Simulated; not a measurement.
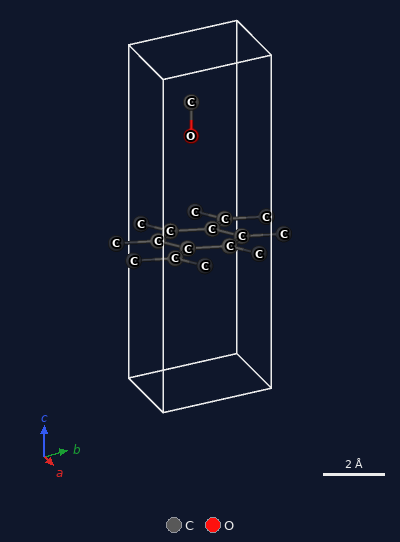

*The structure as given in the input (ball-and-stick view of the cell of the calculation, with the vacuum cut short, seen slightly off an axis; neighbours outside the cell are drawn fainter). An atom can appear more than once, as a periodic image.*

Run report: C$_{9}$O, single-point calculation

C$_{9}$O (slab, 10 atoms in the cell), computed with DFT PBE+D3(BJ), scalar-relativistic, plane waves, PAW, PAW set soft_1, no spin polarisation.

Figures and captions count atoms from 1; the log counts them from 0 in places.

### The input
```yaml
crystal:
  lattice:
    - [4.9314011751, 0.0, 0.0]
    - [-2.4657005876, 4.2707186939, 0.0]
    - [0.0, 0.0, 18.35]
  atoms:
    - { symbol: C, position: [0.1666666667, 0.3333333333, 0.2179836512] }
    - { symbol: C, position: [0.1666666667, 0.8333333333, 0.2179836512] }
    - { symbol: C, position: [0.6666666667, 0.3333333333, 0.2179836512] }
    - { symbol: C, position: [0.6666666667, 0.8333333333, 0.2179836512] }
    - { symbol: C, position: [0.3333333333, 0.1666666667, 0.2179836512] }
    - { symbol: C, position: [0.3333333333, 0.6666666667, 0.2179836512] }
    - { symbol: C, position: [0.8333333333, 0.1666666667, 0.2179836512] }
    - { symbol: C, position: [0.8333333333, 0.6666666667, 0.2179836512] }
    - { symbol: O, position: [0.25, 0.5, 0.3923705722] }
    - { symbol: C, position: [0.25, 0.5, 0.4550408719] }
basis:
  ecutwfc: 420
kpoints:
  mp_grid: { grid: [6, 6, 1] }
hamiltonian:
  xc: pbe
  pseudopotentials: { kind: paw, paw: { folder: soft_1 } }
  dispersion: d3bj
scf:
  occupations: { method: gaussian, width: 0.1 }
output:
  forces: true
  eigenvalues: true
efield:
  axis: 3
  dipole_correction: true
  ramp_width: 0.04
```

Run on 1 thread of Arm Neoverse V1, 24 GiB of memory available, shared host.

Command:
```bash
dft run input.yaml --threads 1 --pin off --max-ram 3072MiB --backend cpu --events-out ev --progress --plain --runs-dir out
```

### What the program printed
```
Engine: dft, aarch64-unknown-linux-gnu
Pseudopotentials: kind: paw
Pseudopotential: C, paw, valence charge 4, recommended cutoff 420 eV (normal), [file]
Pseudopotential: O, paw, valence charge 6, recommended cutoff 420 eV (normal), [file]
Functional definition: PBE
  parameter kappa = 0.804
  parameter beta = 0.06672455060314922
  exchange = pbe_x(kappa = kappa, mu = beta*pi^2/3)
  correlation = pbe_c(beta = beta)
Crystal: 10 atoms, lattice volume = 386.463 Å³
Basis set: ecut = 420 eV, 7567 PW (Γ), exchange–correlation on 72×72×250 points (8 copies of the dense FFT grid, shifted against one another)
Bands: 31, of which v1, the nominal top of the filled ones, is band 21 counted from 1 (20 counted from 0)
Symmetry: 4 space group operations
Space group: Cmm2 (ITA 35), of the structure as read, at distance tolerance 7.3e-5 Å
k-points: 13 of 36
Non-local potential: C, projectors of the file, l = 0: 2, l = 1: 2, l = 2: 1
Non-local potential: O, projectors of the file, l = 0: 2, l = 1: 2, l = 2: 1
PAW form: soft (Blöchl's): semilocal exchange-correlation on the pseudo side does not see the compensation charge
PAW one-centre angular grid: C, 110 points (default); XC on 64 Gauss nodes
PAW one-centre angular grid: O, 110 points (default); XC on 64 Gauss nodes
Initial wavefunctions: pseudopotential atomic-orbital guess
Functional: x = pbe(κ = 0.804, μ = 0.2195149727645171), c = pbe(β = 0.06672455060314922)
SCF iter   1: F=—  HF=-2830.294673 eV  |F-HF|=—  |Δ(HF+E_count)|=         —  Δρ=6.26e-2  dr2=1.30e1  ethr=3.10e-3  p=-0.000 e·Å  D=-9.62e-7 V/Å  ΔV_dip=0.00 eV  dr2_dipole=4.85e-3  V_vac-E_F(+/−)=8.24/8.24 eV  ⟨swp⟩=7.9  Hψ=2226  notcnv=0  defer=2
efield: sawtooth ramp at fractional position 0.8165 (placed from the atoms, in the widest stretch of the axis that holds none; the zero of the levels goes with the place), width 0.0400; the density the first Hamiltonian is built on has a dipole p = -0.000 e·Å; the dipole correction subtracts the counter field D = -9.62e-7 V/Å, which shifts the + side's vacuum level by +0.00 eV against the − side's; the planar-averaged density in the ramp window peaks in size at 6.0e-7 e/Å³
preconditioner: auto → LDOS  [metal: Δε(μ)=0.002 eV  Ē_g=14.764 eV  σ=0.100 eV  W_gap=0.01  n_scr=52 (ndim 8)  ℏωp=11.9 eV  f_vac=0.648  D(μ)=1.25/eV (n_scr^D=4)  β→1.0]
SCF iter   2: F=—  HF=-2827.529201 eV  |F-HF|=—  |Δ(HF+E_count)|=    2.77e0  Δρ=6.01e-2  dr2=1.33e1  ethr=3.10e-3  p=0.143 e·Å  D=6.70e-2 V/Å  ΔV_dip=-1.23 eV  dr2_dipole=2.83e-1  V_vac-E_F(+/−)=2.43/3.66 eV  ⟨swp⟩=4.9  Hψ=1312  notcnv=0  defer=40
SCF iter   3: F=—  HF=-2828.778427 eV  |F-HF|=—  |Δ(HF+E_count)|=    1.25e0  Δρ=6.14e-2  dr2=1.48e1  ethr=3.10e-3  p=-0.381 e·Å  D=-1.78e-1 V/Å  ΔV_dip=3.27 eV  dr2_dipole=3.55e-1  V_vac-E_F(+/−)=7.74/4.47 eV  ⟨swp⟩=5.4  Hψ=1459  notcnv=0  defer=35
SCF iter   4: F=—  HF=-2825.852084 eV  |F-HF|=—  |Δ(HF+E_count)|=    2.93e0  Δρ=3.07e-2  dr2=3.95e0  ethr=3.10e-3  p=-0.212 e·Å  D=-9.91e-2 V/Å  ΔV_dip=1.82 eV  dr2_dipole=1.06e-1  V_vac-E_F(+/−)=6.20/4.39 eV  ⟨swp⟩=3.1  Hψ=885  notcnv=0  defer=50
SCF iter   5: F=—  HF=-2824.961216 eV  |F-HF|=—  |Δ(HF+E_count)|=   8.91e-1  Δρ=5.56e-3  dr2=1.15e-1  ethr=3.10e-3  p=-0.046 e·Å  D=-2.17e-2 V/Å  ΔV_dip=0.40 eV  dr2_dipole=2.38e-3  V_vac-E_F(+/−)=4.70/4.30 eV  ⟨swp⟩=3.1  Hψ=885  notcnv=0  defer=42
SCF iter   6: F=—  HF=-2824.937283 eV  |F-HF|=—  |Δ(HF+E_count)|=   2.39e-2  Δρ=2.54e-4  dr2=1.63e-4  ethr=2.74e-4  p=-0.027 e·Å  D=-1.26e-2 V/Å  ΔV_dip=0.23 eV  dr2_dipole=1.87e-7  V_vac-E_F(+/−)=4.49/4.26 eV  ⟨swp⟩=2.0  Hψ=833  notcnv=0  defer=42
SCF iter   7: F=—  HF=-2824.937304 eV  |F-HF|=—  |Δ(HF+E_count)|=   2.15e-5  Δρ=9.25e-5  dr2=4.07e-5  ethr=3.88e-7  p=-0.026 e·Å  D=-1.24e-2 V/Å  ΔV_dip=0.23 eV  dr2_dipole=2.52e-6  V_vac-E_F(+/−)=4.48/4.25 eV  ⟨swp⟩=2.0  Hψ=613  notcnv=0  defer=42
SCF iter   8: F=—  HF=-2824.937167 eV  |F-HF|=—  |Δ(HF+E_count)|=   1.37e-4  Δρ=1.47e-5  dr2=6.79e-7  ethr=9.69e-8  p=-0.028 e·Å  D=-1.30e-2 V/Å  ΔV_dip=0.24 eV  dr2_dipole=2.45e-8  V_vac-E_F(+/−)=4.49/4.25 eV  ⟨swp⟩=2.0  Hψ=603  notcnv=0  defer=42
SCF iter   9: F=-2824.937167 eV  HF=-2824.937167 eV  |F-HF|=5.56e-8  |Δ(HF+E_count)|=   2.45e-7  Δρ=2.49e-6  dr2=1.67e-8  ethr=2.38e-10  p=-0.028 e·Å  D=-1.30e-2 V/Å  ΔV_dip=0.24 eV  dr2_dipole=7.71e-11  V_vac-E_F(+/−)=4.49/4.25 eV  ⟨swp⟩=21.6  Hψ=2766  notcnv=0
SCF 1 converged in 9 iterations: F = -2824.937167 eV  dr2 = 1.67e-8
  greatest PAW one-centre occupation: 0.892 electrons in one spin orbital (limit 2), on the O atom at site 8 (counted from 0), in its partial waves of l = 0
```

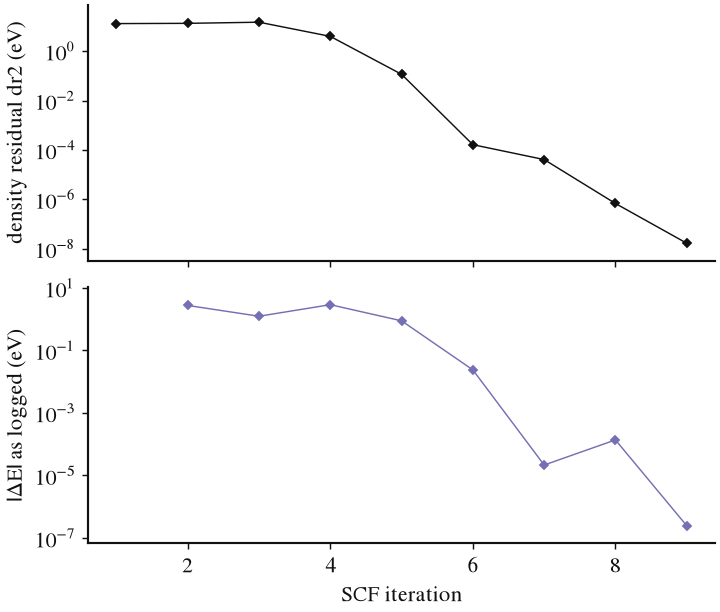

*Convergence of the self-consistent field: density residual dr2 and size of the energy change against the SCF iteration.*

The residual falls almost steadily, with no more than small rises.

```
SCF converged after 9 iterations
Free energy (F): -2824.937167 eV
Harris-Foulkes:  -2824.937167 eV  (|F-HF|=5.56e-8)
Internal energy: -2824.930901 eV  (E = F + TS)
E sigma→0 (E₀):  -2824.934034 eV
Entropy (-TS):   -0.006266 eV (-0.627 meV/atom)
Fermi energy:    -1.693761 eV
Dipole field:    D = -0.012992 V/Å  (p = -0.027748 e·Å, saw-weighted, corrected)
Work function:   Φ+ = 4.4875 eV   Φ− = 4.2490 eV
Levels:          The Fermi level and band energies are counted from a zero that moves with the ramp; work functions are not
--- Per-component energies (eV) ---
  E_band       = -473.962642
  E_kinetic    = 950.764828
  E_local      = -14216.225736  (includes V_loc(G=0)·N_el)
  E_nonlocal   = 266.415103
  E_hartree    = 6621.720496
  E_xc         = -489.094353
  E_vxc        = -604.613746  (∫ρ·V_xc dr)
  E_paw        = -1062.791952  (= ΣΔE_a)
  E_vpaw       = -113.024536  (= ΣTr[D̂ρ^β])
  E_aug_tail   = 0.000900  (compensation charges beyond the density's cutoff)
  E_efield     = 0.000180  (sawtooth field / dipole correction)
  E_vefield    = -0.710968  (∫n·V_field dr)
  E_ewald      = 5105.100687
  E_disp       = -0.821054  (pairwise vdW)
  E_smearing   = -0.006266  (= −TS)
  E_closure    = -0.000000  (closes the sum)
  Σ components = -2824.937167   (vs F -2824.937167, Δ=0.00e0)
--- Forces (eV/Å), atoms counted from 1 ---
  atom   1  C     -0.00000000     0.00544799    -0.03491012
  atom   2  C      0.01476734    -0.01208730     0.00616234
  atom   3  C      0.00000000    -0.00445328     0.01588078
  atom   4  C     -0.01476734    -0.01208730     0.00616234
  atom   5  C     -0.01476734     0.01208730     0.00616234
  atom   6  C      0.00000000    -0.00544799    -0.03491012
  atom   7  C      0.01476734     0.01208730     0.00616234
  atom   8  C     -0.00000000     0.00445328     0.01588078
  atom   9  O     -0.00000000    -0.00000000     1.56816473
  atom  10  C      0.00000000     0.00000000    -1.55467499
  max |Σ_I F_I| component: 8.04e-5 eV/Å
--- Band table (eV; the first three rows and the last of 13) ---
  k-point 0: bands = ["-26.6194", "-21.2213", "-15.9792", "-15.9776", "-15.9769", "-14.9449", "-14.9448", "-14.9435", "-11.7545", "-9.3006", "-9.2255", "-9.2252", "-8.1273", "-8.1267", "-8.1262", "-6.7113", "-4.7352", "-4.7351", "-4.0587", "-4.0565", "-4.0464", "-0.0440", "-0.0282", "-0.0104", "0.4257", "0.4401", "1.5774", "2.2048", "2.5440", "3.6098", "4.2900"]
  k-point 1: bands = ["-26.6191", "-21.0574", "-17.2423", "-16.3760", "-16.3745", "-14.2790", "-14.2785", "-13.4368", "-11.7509", "-9.2474", "-9.2290", "-9.1010", "-8.6107", "-8.6096", "-7.9635", "-6.6884", "-5.3872", "-5.0743", "-4.8960", "-4.1646", "-4.1521", "0.1893", "0.2020", "0.3495", "0.4482", "1.0825", "1.8038", "2.4566", "2.7832", "3.8399", "4.5417"]
  k-point 2: bands = ["-26.6184", "-20.5676", "-18.6386", "-16.7927", "-16.7915", "-13.1095", "-13.1093", "-11.7451", "-11.3335", "-9.7546", "-9.7532", "-9.2770", "-9.2364", "-8.5255", "-7.4882", "-7.0273", "-6.6518", "-6.3024", "-5.8688", "-4.3510", "-4.3383", "0.0534", "0.3394", "0.8319", "0.8324", "2.4403", "3.1194", "3.2220", "3.4792", "4.5223", "4.8005"]
  k-point 12: bands = ["-26.6181", "-20.0805", "-19.1159", "-18.1682", "-15.5174", "-13.6570", "-11.7417", "-11.3689", "-11.1969", "-10.2104", "-9.2835", "-9.2492", "-9.1754", "-8.1351", "-7.9558", "-7.6428", "-6.8612", "-6.7536", "-6.5965", "-5.7646", "-3.0487", "-0.3958", "0.0202", "0.2651", "2.7333", "3.0367", "3.7259", "4.1558", "4.1933", "4.2606", "4.9356"]
```

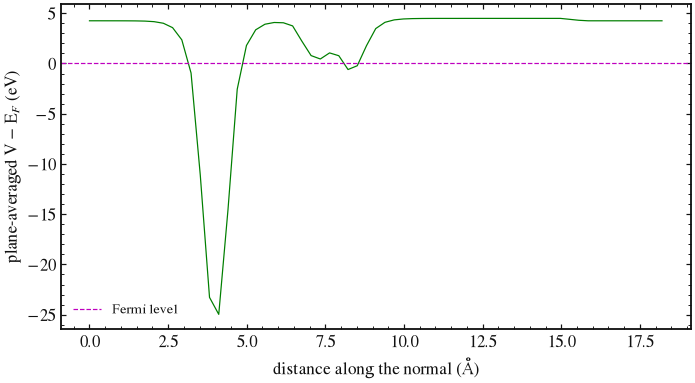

*Plane average of the electrostatic potential energy of an electron across the cell, from the Fermi level.*

The vacuum level lies 4.49 eV above the Fermi level on the upper side and 4.25 eV on the lower.

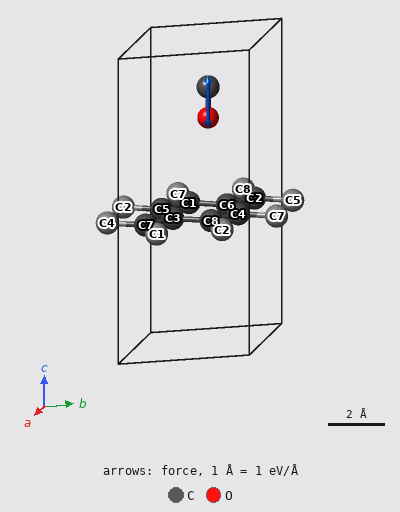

*Forces on the atoms as blue arrows (ball-and-stick view of the cell of the calculation, with the vacuum cut short, seen slightly off an axis; neighbours outside the cell are drawn fainter; atoms are numbered from 1 in the order of the input); the smallest are left out.*

The largest act on O9 (1.57 eV/Å); C10 (1.55 eV/Å). The geometry is not a stationary point of this energy.

### Key numbers

| quantity | value |
| --- | --- |
| outcome | converged |
| electrons treated | 42 |
| free energy | −2824.9372 eV |
| work function, top face | 4.49 eV |
| work function, bottom face | 4.25 eV |
| Fermi energy | −1.694 eV |
| gap on the k-point mesh | none (metallic) |
| work function (upper face) | 4.49 eV |
| largest force (length of the vector) | 1.568 eV/Å |
| wall time | 15 s |
| peak memory | 0.48 GiB |
